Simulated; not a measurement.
Al16Zn8O33: geometry relaxation (part 1 of 2)

- system: Al16Zn8O33 (defect cell, 57 atoms in the cell)
- method: DFT, PBEsol, PAW, plane waves

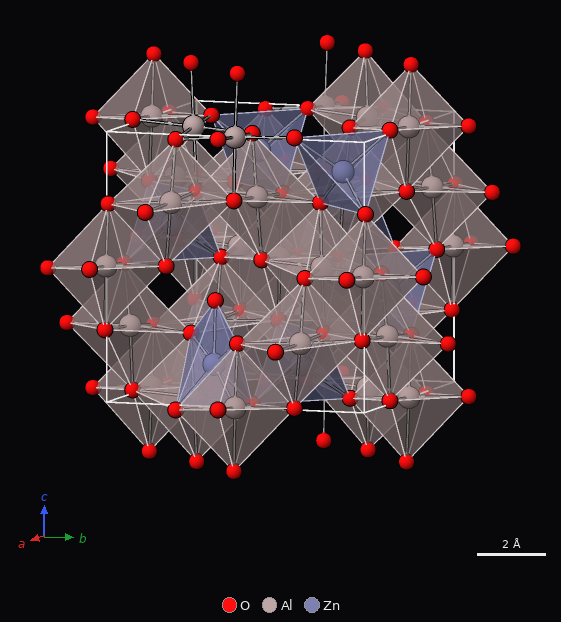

Fig. 1: The starting structure (polyhedral view of the cell of the calculation, seen slightly off an axis; polyhedra are completed across the faces of the cell).

Input:
```yaml
crystal:
  lattice:
    - [8.090807, 0.000000, 0.000000]
    - [0.000000, 8.090807, 0.000000]
    - [0.000000, 0.000000, 8.090807]
  atoms:
    - { symbol: O, position: [0.873005, 0.377612, 0.375862] }
    - { symbol: O, position: [0.513466, 0.012725, 0.232598] }
    - { symbol: O, position: [0.737489, 0.235452, 0.234729] }
    - { symbol: O, position: [0.512569, 0.236565, 0.014351] }
    - { symbol: O, position: [0.737723, 0.008950, 0.015344] }
    - { symbol: O, position: [0.014847, 0.512692, 0.237278] }
    - { symbol: O, position: [0.236040, 0.738013, 0.240732] }
    - { symbol: O, position: [0.014714, 0.734489, 0.007750] }
    - { symbol: O, position: [0.235246, 0.514015, 0.018307] }
    - { symbol: O, position: [0.016451, 0.011053, 0.735557] }
    - { symbol: O, position: [0.241693, 0.233679, 0.738020] }
    - { symbol: O, position: [0.014595, 0.235542, 0.513478] }
    - { symbol: O, position: [0.237045, 0.015688, 0.517879] }
    - { symbol: O, position: [0.265491, 0.264496, 0.266885] }
    - { symbol: O, position: [0.482968, 0.486579, 0.263732] }
    - { symbol: O, position: [0.483221, 0.263657, 0.488075] }
    - { symbol: O, position: [0.261244, 0.485892, 0.486516] }
    - { symbol: O, position: [0.511282, 0.516150, 0.736000] }
    - { symbol: O, position: [0.733972, 0.737262, 0.735988] }
    - { symbol: O, position: [0.511983, 0.734239, 0.512082] }
    - { symbol: O, position: [0.736399, 0.509988, 0.516109] }
    - { symbol: O, position: [0.768749, 0.764430, 0.258860] }
    - { symbol: O, position: [0.985309, 0.987307, 0.264982] }
    - { symbol: O, position: [0.985377, 0.765142, 0.485628] }
    - { symbol: O, position: [0.764752, 0.984375, 0.486369] }
    - { symbol: O, position: [0.762764, 0.266478, 0.764232] }
    - { symbol: O, position: [0.987230, 0.489282, 0.762078] }
    - { symbol: O, position: [0.987648, 0.263418, 0.980090] }
    - { symbol: O, position: [0.765634, 0.483499, 0.985734] }
    - { symbol: O, position: [0.263234, 0.758087, 0.770139] }
    - { symbol: O, position: [0.484414, 0.984928, 0.759505] }
    - { symbol: O, position: [0.486799, 0.766597, 0.986127] }
    - { symbol: O, position: [0.262949, 0.983849, 0.988541] }
    - { symbol: Al, position: [0.499916, 0.999525, 0.000305] }
    - { symbol: Al, position: [0.751027, 0.250748, 0.001291] }
    - { symbol: Al, position: [0.751479, 0.003615, 0.255630] }
    - { symbol: Al, position: [0.999359, 0.497608, 0.998988] }
    - { symbol: Al, position: [0.250899, 0.752248, 0.997658] }
    - { symbol: Al, position: [0.999931, 0.996672, 0.503162] }
    - { symbol: Al, position: [0.501916, 0.498545, 0.497094] }
    - { symbol: Al, position: [0.249265, 0.251907, 0.500941] }
    - { symbol: Al, position: [0.250612, 0.505731, 0.253700] }
    - { symbol: Al, position: [0.499878, 0.248737, 0.252510] }
    - { symbol: Al, position: [0.748142, 0.747494, 0.498706] }
    - { symbol: Al, position: [0.246884, 0.001845, 0.749259] }
    - { symbol: Al, position: [0.750166, 0.495829, 0.750073] }
    - { symbol: Al, position: [0.001813, 0.752618, 0.246467] }
    - { symbol: Al, position: [0.000839, 0.248839, 0.747759] }
    - { symbol: Al, position: [0.502869, 0.745412, 0.746747] }
    - { symbol: Zn, position: [0.374074, 0.878513, 0.377815] }
    - { symbol: Zn, position: [0.372398, 0.373890, 0.874727] }
    - { symbol: Zn, position: [0.123094, 0.125284, 0.127386] }
    - { symbol: Zn, position: [0.877010, 0.875078, 0.872850] }
    - { symbol: Zn, position: [0.623246, 0.622413, 0.119636] }
    - { symbol: Zn, position: [0.624504, 0.123716, 0.619606] }
    - { symbol: Zn, position: [0.121594, 0.626793, 0.624748] }
    - { symbol: Zn, position: [0.876002, 0.373352, 0.140879] }
  symmetry: { detect: false }
kpoints:
  mp_grid: { grid: [1, 1, 1], shift: [0.25, 0.25, 0.25] }
hamiltonian:
  xc: pbesol
scf:
  occupations: { method: fermi_dirac, width: 0.01 }
relax:
  f_tol: 0.03
  max_steps: 80
  escape_saddle: false
  adjacent_minimum: "off"
output:
  forces: true
  eigenvalues: true
  populations: true
```

Run on 8 threads of Arm Neoverse-V2, 14 GiB of memory available, shared host.

Launched with:
```bash
dft run in.yaml --threads 8 --pin off --max-ram 13300MiB --runs-dir r --events-out ev --progress --plain
```

What the program printed:
```
Pseudopotentials: kind: paw
Functional definition: PBEsol
  exchange = pbesol_x
  correlation = pbesol_c
Crystal: 57 atoms, lattice volume = 529.634 Å³
Basis set: ecut = 420 eV, 10395 PW (Γ), exchange–correlation on 120×120×120 points (8 copies of the dense FFT grid, shifted against one another)
Bands: 228, of which v1, the nominal top of the filled ones, is band 171 counted from 1 (170 counted from 0)
Symmetry: 1 space group operations
k-points: 1
Non-local potential: O, projectors of the file, l = 0: 2, l = 1: 2, l = 2: 1
Non-local potential: Al, projectors of the file, l = 0: 2, l = 1: 2, l = 2: 1
Non-local potential: Zn, projectors of the file, l = 0: 2, l = 1: 2, l = 2: 3, l = 3: 1
PAW form: soft (Blöchl's): semilocal exchange-correlation on the pseudo side does not see the compensation charge
PAW frozen core: O, regenerated for the run's functional, and the local potential with it (the file was generated under x = pbe(κ = 0.804, μ = 0.2195149727645171), c = pbe(β = 0.06672455060314922))
PAW frozen core: Al, regenerated for the run's functional, and the local potential with it (the file was generated under x = pbe(κ = 0.804, μ = 0.2195149727645171), c = pbe(β = 0.06672455060314922))
PAW frozen core: Zn, regenerated for the run's functional, and the local potential with it (the file was generated under x = pbe(κ = 0.804, μ = 0.2195149727645171), c = pbe(β = 0.06672455060314922))
PAW one-centre angular grid: O, 110 points (default); XC on 64 Gauss nodes
PAW one-centre angular grid: Al, 110 points (default); XC on 64 Gauss nodes
PAW one-centre angular grid: Zn, 590 points (default); XC on 64 Gauss nodes
Initial density: superposition of atomic densities (neutral atoms: chi_scale 0, normalization atom), corrected by the library's trained network
Initial wavefunctions: pseudopotential atomic-orbital guess
Functional: x = pbesol(κ = 0.804, μ = 0.12345679012345678), c = pbesol(β = 0.046)
SCF iter   1: F=—  HF=-53195.811099 eV  |F-HF|=—  |Δ(HF+E_count)|=         —  Δρ=2.84e-2  dr2=2.20e0  ethr=1.77e-3  ⟨swp⟩=6.0  Hψ=1001  notcnv=0  defer=36
preconditioner: auto → Resta (q_TF=auto, 2.536 Å⁻¹)  ε∞=4.6  [insulator: Δε(μ)=0.092 eV  Ē_g=15.673 eV  σ=0.010 eV  W_gap=0.98  n_scr=146 (ndim 8)  ℏωp=29.8 eV  f_vac=0.001  D(μ)=3.93/eV (n_scr^D=18)  ε∞_Penn≈4.6]
SCF iter   2: F=—  HF=-53195.771103 eV  |F-HF|=—  |Δ(HF+E_count)|=   4.00e-2  Δρ=4.48e-2  dr2=4.07e0  ethr=6.42e-4  ⟨swp⟩=2.0  Hψ=411  notcnv=0  defer=48
SCF iter   3: F=—  HF=-53195.427579 eV  |F-HF|=—  |Δ(HF+E_count)|=   3.44e-1  Δρ=1.83e-2  dr2=8.54e-1  ethr=6.42e-4  ⟨swp⟩=2.0  Hψ=182  notcnv=0  defer=48
SCF iter   4: F=—  HF=-53195.397807 eV  |F-HF|=—  |Δ(HF+E_count)|=   2.98e-2  Δρ=2.74e-2  dr2=1.26e0  ethr=2.50e-4  ⟨swp⟩=2.0  Hψ=191  notcnv=0  defer=48
SCF iter   5: F=—  HF=-53195.360005 eV  |F-HF|=—  |Δ(HF+E_count)|=   3.78e-2  Δρ=1.52e-2  dr2=4.32e-1  ethr=2.50e-4  ⟨swp⟩=1.0  Hψ=263  notcnv=0  defer=48
SCF iter   6: F=—  HF=-53195.368170 eV  |F-HF|=—  |Δ(HF+E_count)|=   8.16e-3  Δρ=2.09e-2  dr2=9.37e-1  ethr=1.26e-4  ⟨swp⟩=1.0  Hψ=180  notcnv=0  defer=48
SCF iter   7: F=—  HF=-53195.361772 eV  |F-HF|=—  |Δ(HF+E_count)|=   6.40e-3  Δρ=1.81e-2  dr2=7.07e-1  ethr=1.26e-4  ⟨swp⟩=1.0  Hψ=180  notcnv=0  defer=48
SCF iter   8: F=—  HF=-53195.344302 eV  |F-HF|=—  |Δ(HF+E_count)|=   1.75e-2  Δρ=9.51e-3  dr2=1.81e-1  ethr=1.26e-4  ⟨swp⟩=1.0  Hψ=180  notcnv=0  defer=48
SCF iter   9: F=—  HF=-53195.350471 eV  |F-HF|=—  |Δ(HF+E_count)|=   6.17e-3  Δρ=1.65e-2  dr2=5.00e-1  ethr=5.28e-5  ⟨swp⟩=1.0  Hψ=180  notcnv=0  defer=48  recentre
SCF iter  10: F=—  HF=-53195.340846 eV  |F-HF|=—  |Δ(HF+E_count)|=   9.63e-3  Δρ=2.24e-3  dr2=8.62e-3  ethr=5.28e-5  ⟨swp⟩=1.0  Hψ=263  notcnv=0  defer=48
SCF iter  11: F=—  HF=-53195.343249 eV  |F-HF|=—  |Δ(HF+E_count)|=   2.40e-3  Δρ=1.90e-3  dr2=7.84e-3  ethr=2.52e-6  ⟨swp⟩=1.0  Hψ=180  notcnv=0  defer=48
SCF iter  12: F=—  HF=-53195.343222 eV  |F-HF|=—  |Δ(HF+E_count)|=   2.70e-5  Δρ=2.17e-3  dr2=8.58e-3  ethr=2.29e-6  ⟨swp⟩=1.0  Hψ=180  notcnv=0  defer=48
SCF iter  13: F=—  HF=-53195.343065 eV  |F-HF|=—  |Δ(HF+E_count)|=   1.57e-4  Δρ=7.16e-4  dr2=8.83e-4  ethr=2.29e-6  ⟨swp⟩=1.0  Hψ=180  notcnv=0  defer=48
SCF iter  14: F=—  HF=-53195.343047 eV  |F-HF|=—  |Δ(HF+E_count)|=   1.79e-5  Δρ=2.98e-4  dr2=2.66e-4  ethr=2.58e-7  ⟨swp⟩=1.0  Hψ=180  notcnv=0  defer=48
SCF iter  15: F=—  HF=-53195.343045 eV  |F-HF|=—  |Δ(HF+E_count)|=   1.98e-6  Δρ=3.34e-4  dr2=2.71e-4  ethr=7.79e-8  ⟨swp⟩=1.0  Hψ=180  notcnv=0  defer=48
SCF iter  16: F=—  HF=-53195.343040 eV  |F-HF|=—  |Δ(HF+E_count)|=   5.44e-6  Δρ=1.04e-4  dr2=3.36e-5  ethr=7.79e-8  ⟨swp⟩=1.0  Hψ=180  notcnv=0  defer=48
SCF iter  17: F=-53195.343027 eV  HF=-53195.343039 eV  |F-HF|=1.16e-5  |Δ(HF+E_count)|=   9.19e-7  Δρ=5.38e-5  dr2=1.32e-5  ethr=6.58e-9  ⟨swp⟩=14.0  Hψ=1105  notcnv=0
SCF 1 converged in 17 iterations: F = -53195.343027 eV  dr2 = 1.32e-5
  greatest PAW one-centre occupation: 0.993 electrons in one spin orbital (limit 2), on the Zn atom at site 56 (counted from 0), in its partial waves of l = 2
relax step   1: F+E_penalty+E_count = -53195.34302750 eV  Δ(F+E_penalty+E_count) = +0.000e0 eV  max|allowed force component| = 1.640e1 eV/Å  Δτ_max = 0.0000 Å  (17 SCF iters, dr2 threshold 2.25e-5 eV, accepted)
Initial density: handed on by an earlier stage of this run
Initial wavefunctions: those handed on with the density
iter 1 solved again at ethr=4.89e-4 eV; its pass at ethr=3.10e-3 eV (dr2=1.67e0 eV) is discarded
preconditioner: auto → Resta (q_TF=auto, 2.536 Å⁻¹)  ε∞=4.6  [insulator: Δε(μ)=0.864 eV  Ē_g=15.757 eV  σ=0.010 eV  W_gap=1.00  n_scr=146 (ndim 8)  ℏωp=29.8 eV  f_vac=0.000  D(μ)=0.00/eV (n_scr^D=0)  ε∞_Penn≈4.6]
relax step   2: F+E_penalty+E_count = -53202.25042819 eV  Δ(F+E_penalty+E_count) = -6.907e0 eV  max|allowed force component| = 1.061e1 eV/Å  Δτ_max = 0.1922 Å  (9 SCF iters, dr2 threshold 1.00e-4 eV, accepted)
preconditioner: auto → Resta (q_TF=auto, 2.536 Å⁻¹)  ε∞=4.6  [insulator: Δε(μ)=1.793 eV  Ē_g=15.740 eV  σ=0.010 eV  W_gap=1.00  n_scr=146 (ndim 8)  ℏωp=29.8 eV  f_vac=0.000  D(μ)=0.00/eV (n_scr^D=0)  ε∞_Penn≈4.6]
relax step   3: F+E_penalty+E_count = -53205.66789678 eV  Δ(F+E_penalty+E_count) = -3.417e0 eV  max|allowed force component| = 6.784e0 eV/Å  Δτ_max = 0.1966 Å  (7 SCF iters, dr2 threshold 1.00e-4 eV, accepted)
preconditioner: auto → Resta (q_TF=auto, 2.536 Å⁻¹)  ε∞=4.6  [insulator: Δε(μ)=3.185 eV  Ē_g=15.760 eV  σ=0.010 eV  W_gap=1.00  n_scr=146 (ndim 8)  ℏωp=29.8 eV  f_vac=0.000  D(μ)=0.00/eV (n_scr^D=0)  ε∞_Penn≈4.6]
relax step   4: F+E_penalty+E_count = -53207.59763958 eV  Δ(F+E_penalty+E_count) = -1.930e0 eV  max|allowed force component| = 4.117e0 eV/Å  Δτ_max = 0.1970 Å  (7 SCF iters, dr2 threshold 1.00e-4 eV, accepted)
preconditioner: auto → Resta (q_TF=auto, 2.536 Å⁻¹)  ε∞=4.6  [insulator: Δε(μ)=3.612 eV  Ē_g=15.775 eV  σ=0.010 eV  W_gap=1.00  n_scr=146 (ndim 8)  ℏωp=29.8 eV  f_vac=0.000  D(μ)=0.00/eV (n_scr^D=0)  ε∞_Penn≈4.6]
relax step   5: F+E_penalty+E_count = -53208.61914600 eV  Δ(F+E_penalty+E_count) = -1.022e0 eV  max|allowed force component| = 2.951e0 eV/Å  Δτ_max = 0.2000 Å  (6 SCF iters, dr2 threshold 1.00e-4 eV, accepted)
preconditioner: auto → Resta (q_TF=auto, 2.536 Å⁻¹)  ε∞=4.6  [insulator: Δε(μ)=3.776 eV  Ē_g=15.772 eV  σ=0.010 eV  W_gap=1.00  n_scr=146 (ndim 8)  ℏωp=29.8 eV  f_vac=0.000  D(μ)=0.00/eV (n_scr^D=0)  ε∞_Penn≈4.6]
relax step   6: F+E_penalty+E_count = -53209.30207240 eV  Δ(F+E_penalty+E_count) = -6.829e-1 eV  max|allowed force component| = 2.129e0 eV/Å  Δτ_max = 0.2000 Å  (6 SCF iters, dr2 threshold 1.00e-4 eV, accepted)
preconditioner: auto → Resta (q_TF=auto, 2.536 Å⁻¹)  ε∞=4.6  [insulator: Δε(μ)=4.227 eV  Ē_g=15.781 eV  σ=0.010 eV  W_gap=1.00  n_scr=146 (ndim 8)  ℏωp=29.8 eV  f_vac=0.000  D(μ)=0.00/eV (n_scr^D=0)  ε∞_Penn≈4.6]
relax step   7: F+E_penalty+E_count = -53209.82933943 eV  Δ(F+E_penalty+E_count) = -5.273e-1 eV  max|allowed force component| = 1.320e0 eV/Å  Δτ_max = 0.2000 Å  (6 SCF iters, dr2 threshold 1.00e-4 eV, accepted)
preconditioner: auto → Resta (q_TF=auto, 2.536 Å⁻¹)  ε∞=4.6  [insulator: Δε(μ)=4.361 eV  Ē_g=15.784 eV  σ=0.010 eV  W_gap=1.00  n_scr=146 (ndim 8)  ℏωp=29.8 eV  f_vac=0.000  D(μ)=0.00/eV (n_scr^D=0)  ε∞_Penn≈4.6]
relax step   8: F+E_penalty+E_count = -53210.17251943 eV  Δ(F+E_penalty+E_count) = -3.432e-1 eV  max|allowed force component| = 1.014e0 eV/Å  Δτ_max = 0.2000 Å  (6 SCF iters, dr2 threshold 1.00e-4 eV, accepted)
preconditioner: auto → Resta (q_TF=auto, 2.536 Å⁻¹)  ε∞=4.6  [insulator: Δε(μ)=4.407 eV  Ē_g=15.796 eV  σ=0.010 eV  W_gap=1.00  n_scr=146 (ndim 8)  ℏωp=29.8 eV  f_vac=0.000  D(μ)=0.00/eV (n_scr^D=0)  ε∞_Penn≈4.6]
relax step   9: F+E_penalty+E_count = -53210.52450707 eV  Δ(F+E_penalty+E_count) = -3.520e-1 eV  max|allowed force component| = 6.904e-1 eV/Å  Δτ_max = 0.2000 Å  (6 SCF iters, dr2 threshold 1.00e-4 eV, accepted)
preconditioner: auto → Resta (q_TF=auto, 2.536 Å⁻¹)  ε∞=4.6  [insulator: Δε(μ)=4.350 eV  Ē_g=15.804 eV  σ=0.010 eV  W_gap=1.00  n_scr=146 (ndim 8)  ℏωp=29.8 eV  f_vac=0.001  D(μ)=0.00/eV (n_scr^D=0)  ε∞_Penn≈4.6]
relax step  10: F+E_penalty+E_count = -53210.81022955 eV  Δ(F+E_penalty+E_count) = -2.857e-1 eV  max|allowed force component| = 6.800e-1 eV/Å  Δτ_max = 0.1950 Å  (6 SCF iters, dr2 threshold 1.00e-4 eV, accepted)
preconditioner: auto → Resta (q_TF=auto, 2.536 Å⁻¹)  ε∞=4.6  [insulator: Δε(μ)=4.498 eV  Ē_g=15.814 eV  σ=0.010 eV  W_gap=1.00  n_scr=146 (ndim 8)  ℏωp=29.8 eV  f_vac=0.000  D(μ)=0.00/eV (n_scr^D=0)  ε∞_Penn≈4.6]
relax step  11: F+E_penalty+E_count = -53211.22866573 eV  Δ(F+E_penalty+E_count) = -4.184e-1 eV  max|allowed force component| = 1.121e0 eV/Å  Δτ_max = 0.2000 Å  (7 SCF iters, dr2 threshold 1.00e-4 eV, accepted)
preconditioner: auto → Resta (q_TF=auto, 2.536 Å⁻¹)  ε∞=4.6  [insulator: Δε(μ)=4.654 eV  Ē_g=15.802 eV  σ=0.010 eV  W_gap=1.00  n_scr=146 (ndim 8)  ℏωp=29.8 eV  f_vac=0.000  D(μ)=0.00/eV (n_scr^D=0)  ε∞_Penn≈4.6]
relax step  12: F+E_penalty+E_count = -53211.52985515 eV  Δ(F+E_penalty+E_count) = -3.012e-1 eV  max|allowed force component| = 1.012e0 eV/Å  Δτ_max = 0.1949 Å  (6 SCF iters, dr2 threshold 1.00e-4 eV, accepted)
preconditioner: auto → Resta (q_TF=auto, 2.536 Å⁻¹)  ε∞=4.6  [insulator: Δε(μ)=4.499 eV  Ē_g=15.810 eV  σ=0.010 eV  W_gap=1.00  n_scr=146 (ndim 8)  ℏωp=29.8 eV  f_vac=0.000  D(μ)=0.00/eV (n_scr^D=0)  ε∞_Penn≈4.6]
relax step  13: F+E_penalty+E_count = -53211.64985823 eV  Δ(F+E_penalty+E_count) = -1.200e-1 eV  max|allowed force component| = 3.498e-1 eV/Å  Δτ_max = 0.2000 Å  (6 SCF iters, dr2 threshold 1.00e-4 eV, accepted)
preconditioner: auto → Resta (q_TF=auto, 2.536 Å⁻¹)  ε∞=4.6  [insulator: Δε(μ)=4.451 eV  Ē_g=15.808 eV  σ=0.010 eV  W_gap=1.00  n_scr=146 (ndim 8)  ℏωp=29.8 eV  f_vac=0.000  D(μ)=0.00/eV (n_scr^D=0)  ε∞_Penn≈4.6]
SCF iter   5: F=-53211.675659 eV  HF=-53211.675669 eV  |F-HF|=9.62e-6  |Δ(HF+E_count)|=   3.30e-5  Δρ=3.90e-5  dr2=7.75e-6  ethr=1.49e-8  ⟨swp⟩=2.0  Hψ=318  notcnv=0  defer=48
SCF iter   6: F=-53211.675666 eV  HF=-53211.675666 eV  |F-HF|=5.58e-7  |Δ(HF+E_count)|=   2.61e-6  Δρ=1.08e-5  dr2=1.17e-6  ethr=2.27e-9  ⟨swp⟩=10.0  Hψ=1093  notcnv=0
SCF 14 converged in 6 iterations: F = -53211.675666 eV  dr2 = 1.17e-6
  greatest PAW one-centre occupation: 0.989 electrons in one spin orbital (limit 2), on the Zn atom at site 56 (counted from 0), in its partial waves of l = 2
relax step  14: F+E_penalty+E_count = -53211.67566570 eV  Δ(F+E_penalty+E_count) = -2.581e-2 eV  max|allowed force component| = 4.911e-2 eV/Å  Δτ_max = 0.0550 Å  (6 SCF iters, dr2 threshold 1.46e-5 eV, accepted)
SCF iter   1: F=—  HF=-53211.677061 eV  |F-HF|=—  |Δ(HF+E_count)|=         —  Δρ=1.29e-3  dr2=3.14e-3  ethr=6.32e-6  ⟨swp⟩=3.0  Hψ=459  notcnv=0  defer=48
preconditioner: auto → Resta (q_TF=auto, 2.536 Å⁻¹)  ε∞=4.6  [insulator: Δε(μ)=4.487 eV  Ē_g=15.801 eV  σ=0.010 eV  W_gap=1.00  n_scr=146 (ndim 8)  ℏωp=29.8 eV  f_vac=0.000  D(μ)=0.00/eV (n_scr^D=0)  ε∞_Penn≈4.6]
SCF iter   2: F=—  HF=-53211.676065 eV  |F-HF|=—  |Δ(HF+E_count)|=   9.96e-4  Δρ=6.04e-4  dr2=6.60e-4  ethr=9.18e-7  ⟨swp⟩=3.0  Hψ=404  notcnv=0  defer=48
SCF iter   3: F=—  HF=-53211.675874 eV  |F-HF|=—  |Δ(HF+E_count)|=   1.91e-4  Δρ=7.57e-5  dr2=1.65e-5  ethr=1.93e-7  ⟨swp⟩=2.0  Hψ=357  notcnv=0  defer=48
SCF iter   4: F=—  HF=-53211.676462 eV  |F-HF|=—  |Δ(HF+E_count)|=   5.88e-4  Δρ=4.31e-5  dr2=6.34e-6  ethr=4.82e-9  ⟨swp⟩=2.0  Hψ=350  notcnv=0  defer=48
SCF iter   5: F=—  HF=-53211.676460 eV  |F-HF|=—  |Δ(HF+E_count)|=   2.48e-6  Δρ=8.66e-6  dr2=5.18e-7  ethr=1.85e-9  ⟨swp⟩=2.0  Hψ=318  notcnv=0  defer=48
SCF iter   6: F=-53211.676460 eV  HF=-53211.676460 eV  |F-HF|=2.07e-8  |Δ(HF+E_count)|=   8.89e-8  Δρ=2.05e-6  dr2=4.18e-8  ethr=2.92e-11  ⟨swp⟩=10.0  Hψ=1041  notcnv=0
SCF 15 converged in 6 iterations: F = -53211.676460 eV  dr2 = 4.18e-8
relax step  15: F+E_penalty+E_count = -53211.67645952 eV  Δ(F+E_penalty+E_count) = -7.938e-4 eV  max|allowed force component| = 3.365e-2 eV/Å  Δτ_max = 0.0115 Å  (6 SCF iters, accepted)
SCF iter   1: F=—  HF=-53211.676133 eV  |F-HF|=—  |Δ(HF+E_count)|=         —  Δρ=5.07e-4  dr2=3.87e-4  ethr=1.64e-6  ⟨swp⟩=2.0  Hψ=451  notcnv=0  defer=48
preconditioner: auto → Resta (q_TF=auto, 2.536 Å⁻¹)  ε∞=4.6  [insulator: Δε(μ)=4.480 eV  Ē_g=15.800 eV  σ=0.010 eV  W_gap=1.00  n_scr=146 (ndim 8)  ℏωp=29.8 eV  f_vac=0.000  D(μ)=0.00/eV (n_scr^D=0)  ε∞_Penn≈4.6]
SCF iter   2: F=—  HF=-53211.676040 eV  |F-HF|=—  |Δ(HF+E_count)|=   9.30e-5  Δρ=2.49e-4  dr2=9.40e-5  ethr=1.13e-7  ⟨swp⟩=2.0  Hψ=434  notcnv=0  defer=48
SCF iter   3: F=—  HF=-53211.676612 eV  |F-HF|=—  |Δ(HF+E_count)|=   5.72e-4  Δρ=2.60e-5  dr2=2.91e-6  ethr=2.75e-8  ⟨swp⟩=2.0  Hψ=351  notcnv=0  defer=48
SCF iter   4: F=—  HF=-53211.676612 eV  |F-HF|=—  |Δ(HF+E_count)|=   6.15e-8  Δρ=1.63e-5  dr2=1.05e-6  ethr=8.52e-10  ⟨swp⟩=2.0  Hψ=318  notcnv=0  defer=48
SCF iter   5: F=—  HF=-53211.676612 eV  |F-HF|=—  |Δ(HF+E_count)|=   5.84e-7  Δρ=3.85e-6  dr2=1.23e-7  ethr=3.06e-10  ⟨swp⟩=2.0  Hψ=318  notcnv=0  defer=48
SCF iter   6: F=-53211.676612 eV  HF=-53211.676612 eV  |F-HF|=1.00e-8  |Δ(HF+E_count)|=   2.90e-8  Δρ=1.24e-6  dr2=1.56e-8  ethr=2.92e-11  ⟨swp⟩=9.0  Hψ=934  notcnv=0
SCF 16 converged in 6 iterations: F = -53211.676612 eV  dr2 = 1.56e-8
relax step  16: F+E_penalty+E_count = -53211.67661168 eV  Δ(F+E_penalty+E_count) = -1.522e-4 eV  max|allowed force component| = 8.935e-3 eV/Å  Δτ_max = 0.0055 Å  (6 SCF iters, accepted)
```
